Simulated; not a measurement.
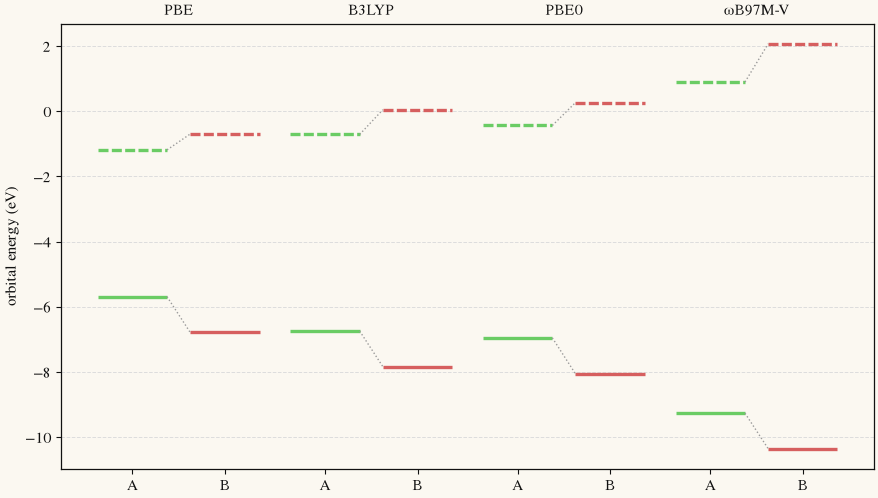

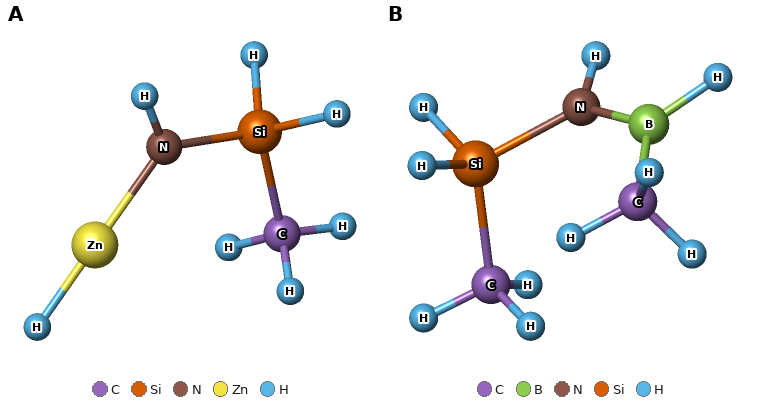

One change: A, CH₇NSiZn (SMILES C[SiH2][NH][ZnH]), becomes B, C₂H₁₀BNSi (SMILES CBN[SiH2]C). ZnH on N is replaced by CH₄B (bound through B). HOMO (solid) and LUMO (dashed) computed in def2-TZVPP at PBE0-D4/def2-TZVP geometries, both minima by their frequencies, gas phase. Empty levels above zero depend strongly on the basis.

**What does the change do to HOMO and LUMO?**

PBE: the HOMO falls by 1.10 eV, the LUMO rises by 0.49 eV, and the separation goes from 4.50 to 6.09 eV. B3LYP: the HOMO falls by 1.09 eV, the LUMO rises by 0.76 eV, and the separation goes from 6.04 to 7.88 eV. PBE0: the HOMO falls by 1.10 eV, the LUMO rises by 0.70 eV, and the separation goes from 6.52 to 8.33 eV. ωB97M-V: the HOMO falls by 1.09 eV, the LUMO rises by 1.17 eV, and the separation goes from 10.16 to 12.42 eV.

**Do the functionals agree on the effect?**

They agree on the direction for both levels; the HOMO shift lies between −1.10 and −1.09 eV and the LUMO shift between 0.49 and 1.17 eV, while the separations themselves differ by up to 6.3 eV between functionals.

Note: one conformer of each flexible molecule.
